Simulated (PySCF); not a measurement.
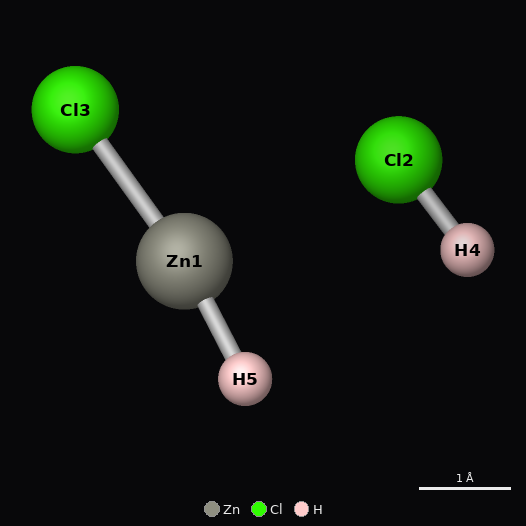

The atoms are numbered. Computed geometry: PBE0-D4/def2-TZVP optimisation. No frequency run is at hand to confirm it as a minimum.

Which bond is the longest?

Zn1–Cl3, 2.115 Å.

Run time: the PBE0-D4/def2-TZVP run behind this (5 atoms in its input) took 2.9 min of wall time on 4 threads of Arm Neoverse V1. The host was shared with other jobs.
